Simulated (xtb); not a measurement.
**Frequency calculation of AlCl₂F**

The run: frequency calculation of AlCl₂F, SMILES [F][Al]([Cl])[Cl]. Method and program: GFN2-xTB (xtb 6.7.1 later snapshot).

The geometry was optimised with GFN2-xTB.

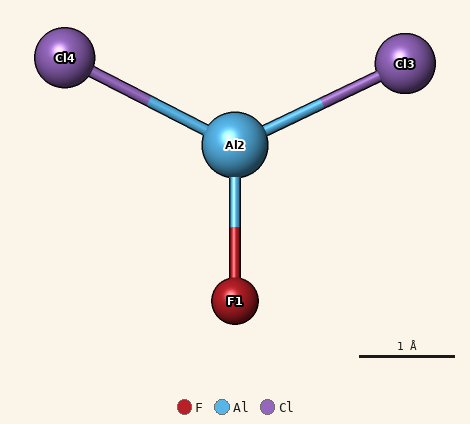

*The structure as given in the input (ball-and-stick view, seen at a tilt; atoms are numbered from 1 in the order of the input). Sticks mark near contacts.*

Key numbers:

| quantity | value |
| --- | --- |
| outcome | converged |
| electrons treated | 24 |
| total energy | −15.121274 hartree |
| dispersion energy | −0.002601 hartree |
| basis functions | 34 |
| HOMO | −12.47 eV |
| LUMO | −7.78 eV |
| zero-point energy | 0.005424 hartree |
| dipole moment | 1.37 D |
| wavenumbers, lowest and highest | 115 and 775 cm⁻¹ |
| hardware | 1 thread of Arm Neoverse N1, 54 GiB of memory available, shared host |
| wall time | 0.58 s |
| peak memory | 0.072 GiB |

Input file (start.xyz):
```
4

F      0.08541500     0.37931600     1.64378600
Al     0.00167200     0.00760100     0.03316300
Cl     1.23082500    -1.45744900    -0.61302500
Cl    -1.31792200     1.07052200    -1.06393400
```

File .CHRG:
```
0
```

File .UHF:
```
0
```

Launched with:
```bash
xtb start.xyz --hess --raman --ptb > xtb.out 2> xtb.err
```

Output:
```
* xtb version 6.7.1
   ID    Z sym.   atoms
    1    9 F      1
    2   13 Al     2
    3   17 Cl     3, 4

           -------------------------------------------------
          |                Calculation Setup                |
           -------------------------------------------------

          program call               : xtb start.xyz --hess --raman --ptb
          coordinate file            : start.xyz
          omp threads                :                     1

           -------------------------------------------------
          |                 G F N 2 - x T B                 |
           -------------------------------------------------

      * Hamiltonian:
        H0-scaling (s, p, d)           1.850000    2.230000    2.230000
        zeta-weighting                 0.500000
      * Dispersion:
        s8                             2.700000
        a1                             0.520000
        a2                             5.000000
        s9                             5.000000
      * Repulsion:
        kExp                           1.500000    1.000000
        rExp                           1.000000
      * Coulomb:
        alpha                          2.000000
        third order                    shell-resolved
        anisotropic                    true
        a3                             3.000000
        a5                             4.000000
        cn-shift                       1.200000
        cn-exp                         4.000000
        max-rad                        5.000000

          ...................................................
          :                      SETUP                      :
          :.................................................:
          :  # basis functions                  34          :
          :  # atomic orbitals                  31          :
          :  # shells                           11          :
          :  # electrons                        24          :
          :  max. iterations                   250          :
          :  Hamiltonian                  GFN2-xTB          :
          :  restarted?                      false          :
          :  GBSA solvation                  false          :
          :  PC potential                    false          :
          :  electronic temp.          300.0000000     K    :
          :  accuracy                    1.0000000          :
          :  -> integral cutoff          0.2500000E+02      :
          :  -> integral neglect         0.1000000E-07      :
          :  -> SCF convergence          0.1000000E-05 Eh   :
          :  -> wf. convergence          0.1000000E-03 e    :
          :  Broyden damping             0.4000000          :
          :  net charge                          0          :
          :  unpaired electrons                  0          :
          ...................................................

 iter      E             dE          RMSdq      gap      omega  full diag
   1    -15.1098403 -0.151098E+02  0.190E+01    5.56       0.0  T
   2    -15.1497741 -0.399338E-01  0.103E+01    4.85       1.0  T
   3    -15.1566113 -0.683723E-02  0.189E+00    4.46       1.0  T
   4    -15.1591863 -0.257500E-02  0.842E-01    4.72       1.0  T
   5    -15.1589901  0.196181E-03  0.462E-01    4.59       1.0  T
   6    -15.1593811 -0.390979E-03  0.279E-01    4.73       1.0  T
   7    -15.1594542 -0.731457E-04  0.906E-02    4.69       1.0  T
   8    -15.1594409  0.133106E-04  0.102E-01    4.71       1.0  T
   9    -15.1594576 -0.167002E-04  0.346E-02    4.69       1.4  T
  10    -15.1594600 -0.235218E-05  0.241E-02    4.69       2.1  T
  11    -15.1594600 -0.450886E-08  0.755E-03    4.69       6.6  T
  12    -15.1594600 -0.482450E-07  0.129E-03    4.69      38.7  T
  13    -15.1594600  0.449383E-09  0.120E-03    4.69      41.6  T
  14    -15.1594600 -0.115251E-08  0.402E-04    4.69     124.5  T
  15    -15.1594600 -0.350065E-09  0.108E-05    4.69    4631.8  T

   *** convergence criteria satisfied after 15 iterations ***

         #    Occupation            Energy/Eh            Energy/eV
      -------------------------------------------------------------
         1        2.0000           -1.0679282             -29.0598
       ...           ...                  ...                  ...
         6        2.0000           -0.5167402             -14.0612
         7        2.0000           -0.4976962             -13.5430
         8        2.0000           -0.4735361             -12.8856
         9        2.0000           -0.4706476             -12.8070
        10        2.0000           -0.4656555             -12.6711
        11        2.0000           -0.4652657             -12.6605
        12        2.0000           -0.4582664             -12.4701 (HOMO)
        13                         -0.2858267              -7.7777 (LUMO)
        14                         -0.1669437              -4.5428
        15                         -0.0819637              -2.2303
        16                         -0.0655426              -1.7835
        17                         -0.0536640              -1.4603
       ...                                ...                  ...
        31                          1.2217154              33.2446
      -------------------------------------------------------------
                  HL-Gap            0.1724397 Eh            4.6923 eV
             Fermi-level           -0.3720466 Eh          -10.1239 eV

 SCC (total)                   0 d,  0 h,  0 min,  0.008 sec
 SCC setup                      ...        0 min,  0.000 sec (  1.106%)
 Dispersion                     ...        0 min,  0.000 sec (  0.342%)
 classical contributions        ...        0 min,  0.000 sec (  0.079%)
 integral evaluation            ...        0 min,  0.001 sec ( 13.734%)
 iterations                     ...        0 min,  0.005 sec ( 63.398%)
 molecular gradient             ...        0 min,  0.002 sec ( 19.932%)
 printout                       ...        0 min,  0.000 sec (  1.189%)

         :::::::::::::::::::::::::::::::::::::::::::::::::::::
         ::                     SUMMARY                     ::
         :::::::::::::::::::::::::::::::::::::::::::::::::::::
         :: total energy             -15.121273709349 Eh    ::
         :: gradient norm              0.000046743061 Eh/a0 ::
         :: HOMO-LUMO gap              4.692322400205 eV    ::
         ::.................................................::
         :: SCC energy               -15.159459541479 Eh    ::
         :: -> isotropic ES            0.055316876623 Eh    ::
         :: -> anisotropic ES          0.001946615052 Eh    ::
         :: -> anisotropic XC         -0.004140956937 Eh    ::
         :: -> dispersion             -0.002600830815 Eh    ::
         :: repulsion energy           0.038185832130 Eh    ::
         :: add. restraining           0.000000000000 Eh    ::
         :: total charge               0.000000000000 e     ::
         :::::::::::::::::::::::::::::::::::::::::::::::::::::

           -------------------------------------------------
          |                Numerical Hessian                |
           -------------------------------------------------
step length          :   0.00500
SCC accuracy         :   0.30000
Hessian scale factor :   1.00000
frozen atoms in %    :   0.00000    0
RMS gradient         :   0.00005
estimated CPU  time      0.00 min
Hessian matrix computed using GFN2-xTB.

           -------------------------------------------------
          |                      P T B                      |
           -------------------------------------------------

                              @@@ @

Calculating vibrational intensities using PTB ...
estimated CPU  time      0.01 min
... done.

writing file <hessian>, containing the non-mass-weighted Hessian matrix in atomic units (Eₕ/Bohr²).

 projected vibrational frequencies (cm⁻¹)
eigval :       -0.00    -0.00     0.00     0.00     0.00     0.00
eigval :      114.56   165.49   238.49   429.76   657.70   774.77
           -------------------------------------------------
          |                Property Printout                |
           -------------------------------------------------

    * Orbital Energies and Occupations

         #    Occupation            Energy/Eh            Energy/eV
      -------------------------------------------------------------
         1        2.0000           -1.0679282             -29.0598
         2        2.0000           -1.0674556             -29.0469
         3        2.0000           -0.8166907             -22.2233
         4        2.0000           -0.5508233             -14.9887
         5        2.0000           -0.5178419             -14.0912
         6        2.0000           -0.5167402             -14.0612
         7        2.0000           -0.4976962             -13.5430
         8        2.0000           -0.4735360             -12.8856
         9        2.0000           -0.4706476             -12.8070
        10        2.0000           -0.4656555             -12.6711
        11        2.0000           -0.4652657             -12.6605
        12        2.0000           -0.4582664             -12.4701 (HOMO)
        13                         -0.2858267              -7.7777 (LUMO)
        14                         -0.1669437              -4.5428
        15                         -0.0819637              -2.2303
        16                         -0.0655426              -1.7835
        17                         -0.0536640              -1.4603
        18                         -0.0503150              -1.3691
        19                         -0.0074092              -0.2016
        20                         -0.0060676              -0.1651
        21                         -0.0026419              -0.0719
        22                         -0.0026284              -0.0715
        23                          0.0009186               0.0250
       ...                                ...                  ...
        31                          1.2217154              33.2446
      -------------------------------------------------------------
                  HL-Gap            0.1724397 Eh            4.6923 eV
             Fermi-level           -0.3720466 Eh          -10.1239 eV

     #   Z          covCN         q      C6AA      α(0)
     1   9          0.672    -0.243    11.704     4.039
Molecule has the following symmetry elements: (C2) 2*(sigma)
It seems to be the C2v point group
     2  13          2.210     0.426   125.093    25.082
     3  17          0.769    -0.092   101.834    15.437
     4  17          0.769    -0.092   101.834    15.437

 Mol. C6AA /au·bohr⁶  :       1162.652744
 Mol. C8AA /au·bohr⁸  :      61982.301726
 Mol. α(0) /au        :         59.993306

Wiberg/Mayer (AO) data.
largest (>0.10) Wiberg bond orders for each atom

 ---------------------------------------------------------------------------
     #   Z sym  total        # sym  WBO       # sym  WBO       # sym  WBO
 ---------------------------------------------------------------------------
     1   9      1.324 --     2      1.222
     2  13      3.979 --     3      1.378     4      1.378     1      1.222
     3  17      1.526 --     2      1.378
     4  17      1.526 --     2      1.378
 ---------------------------------------------------------------------------

Topologies differ in total number of bonds
Writing topology from bond orders to xtbtopo.mol

molecular dipole:
                 x           y           z       tot (Debye)
 q only:       -0.023      -0.101      -0.437
   full:       -0.027      -0.121      -0.526       1.373
molecular quadrupole (traceless):
                xx          xy          yy          xz          yz          zz
 q only:        0.943       1.531       0.757      -0.500      -0.689      -1.700
  q+dip:        1.400       0.169       1.191      -0.258      -0.934      -2.591
   full:        2.084       2.426       1.703      -0.885      -1.483      -3.787

           -------------------------------------------------
          |               Frequency Printout                |
           -------------------------------------------------
 projected vibrational frequencies (cm⁻¹)
eigval :       -0.00    -0.00     0.00     0.00     0.00     0.00
eigval :      114.56   165.49   238.49   429.76   657.70   774.77
 reduced masses (amu)
    1:     28.26    2:     30.85    3:     21.38    4:     34.73    5:     29.56    6:     30.49
    7:     29.59    8:     22.64    9:     26.29   10:     30.11   11:     29.19   12:     22.28
 IR intensities (km·mol⁻¹)
    1:      0.04    2:      0.03    3:      0.36    4:      0.00    5:      0.01    6:      0.16
    7:     13.31    8:     27.13    9:     88.63   10:      4.88   11:    208.78   12:    168.20
 Raman intensities (Ä⁴*amu⁻¹)
    1:      0.05    2:      0.04    3:      0.18    4:      0.52    5:      0.01    6:      0.11
    7:      1.53    8:      0.63    9:      0.43   10:      6.52   11:      2.64   12:      0.57
 output can be read by thermo (or use thermo option).
 writing <g98.out> molden fake output.
 recommended (thermochemical) frequency scaling factor: 1.0
           -------------------------------------------------
          |             Thermodynamic Functions             |
           -------------------------------------------------

c2v symmetry found (for desy threshold:  0.10E+00) used in thermo

          ...................................................
          :                      SETUP                      :
          :.................................................:
          :  # frequencies                           6      :
          :  # imaginary freq.                       0      :
          :  linear?                             false      :
          :  only rotor calc.                    false      :
          :  symmetry                              c2v      :
          :  rotational number                       2      :
          :  scaling factor                  1.0000000      :
          :  rotor cutoff                   50.0000000 cm⁻¹ :
          :  imag. cutoff                  -20.0000000 cm⁻¹ :
          :.................................................:

    mode    ω/cm⁻¹     T·S(HO)/kcal·mol⁻¹    T·S(FR)/kcal·mol⁻¹   T·S(vib)
   ------------------------------------------------------------------------
       1    114.56    -0.95112 ( 96.50%)    -0.81074 (  3.50%)    -0.94621
       2    165.49    -0.74123 ( 99.17%)    -0.70185 (  0.83%)    -0.74091
       3    238.49    -0.54087 ( 99.81%)    -0.59363 (  0.19%)    -0.54097
   ------------------------------------------------------------------------

   temp. (K)  partition function   enthalpy   heat capacity  entropy
                                   cal/mol     cal/K/mol   cal/K/mol   J/K/mol
 298.15  VIB   7.66                 1459.065      8.573      8.922
         ROT  0.106E+06              888.727      2.981     25.977
         INT  0.812E+06             2347.793     11.554     34.899
         TR   0.387E+26             1481.212      4.968     40.183
         TOT                        3829.0053    16.5217    75.0821   314.1434

       T/K    H(0)-H(T)+PV         H(T)/Eh          T*S/Eh         G(T)/Eh
   ------------------------------------------------------------------------
    298.15    0.610191E-02    0.115257E-01    0.356739E-01   -0.241482E-01
   ------------------------------------------------------------------------

         :::::::::::::::::::::::::::::::::::::::::::::::::::::
         ::                  THERMODYNAMIC                  ::
         :::::::::::::::::::::::::::::::::::::::::::::::::::::
         :: total free energy         -15.145421903294 Eh   ::
         ::.................................................::
         :: total energy              -15.121273709349 Eh   ::
         :: zero point energy           0.005423816714 Eh   ::
         :: G(RRHO) w/o ZPVE           -0.029572010659 Eh   ::
         :: G(RRHO) contrib.           -0.024148193945 Eh   ::
         :::::::::::::::::::::::::::::::::::::::::::::::::::::

           -------------------------------------------------
          | TOTAL ENERGY              -15.121273709349 Eh   |
          | TOTAL ENTHALPY            -15.109747984331 Eh   |
          | TOTAL FREE ENERGY         -15.145421903294 Eh   |
          | GRADIENT NORM               0.000046736350 Eh/α |
          | HOMO-LUMO GAP               4.692323289563 eV   |
           -------------------------------------------------

------------------------------------------------------------------------
------------------------------------------------------------------------
 total:
 *  cpu-time:     0 d,  0 h,  0 min,  0.554 sec
 * ratio c/w:     0.993 speedup
 SCF:
 *  cpu-time:     0 d,  0 h,  0 min,  0.008 sec
 * ratio c/w:     0.983 speedup
 analytical hessian:
 *  cpu-time:     0 d,  0 h,  0 min,  0.536 sec
 * ratio c/w:     0.993 speedup
```

File vibspectrum:
```
$vibrational spectrum
#  mode     symmetry     wave number   IR intensity   Raman activity   Raman scatt. cross-section   selection rules
#                           (cm⁻¹)      (km*mol⁻¹)      (Å⁴*amu⁻¹)             (Å²*sr⁻¹)              IR     RAMAN
     1                      -0.00         0.00000         0.00000             0.00000E+00              -       -
     2                      -0.00         0.00000         0.00000             0.00000E+00              -       -
     3                       0.00         0.00000         0.00000             0.00000E+00              -       -
     4                       0.00         0.00000         0.00000             0.00000E+00              -       -
     5                       0.00         0.00000         0.00000             0.00000E+00              -       -
     6                       0.00         0.00000         0.00000             0.00000E+00              -       -
     7        a            114.56        13.31116         1.53373             0.25645E-13             YES     YES
     8        a            165.49        27.12762         0.63048             0.55756E-14             YES     YES
     9        a            238.49        88.63397         0.42942             0.20882E-14             YES     YES
    10        a            429.76         4.87588         6.52446             0.13227E-13             YES     YES
    11        a            657.70       208.78266         2.63657             0.30368E-14             YES     YES
    12        a            774.77       168.20049         0.57265             0.53597E-15             YES     YES
$end
```

Standard error:
```
normal termination of xtb
```

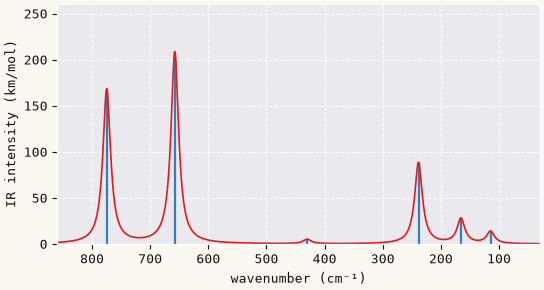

*Harmonic infrared spectrum, unscaled: sticks (degenerate modes added up, dark ones marked on the axis) with a Lorentzian envelope of 16 cm⁻¹ full width, scaled to the tallest stick.*

6 modes from 115 to 775 cm⁻¹, none imaginary. The strongest line is at 658 cm⁻¹ (209 km/mol). All modes, in cm⁻¹ (km/mol): 115 (13.3), 165 (27), 238 (89), 430 (4.9), 658 (209), 775 (168).
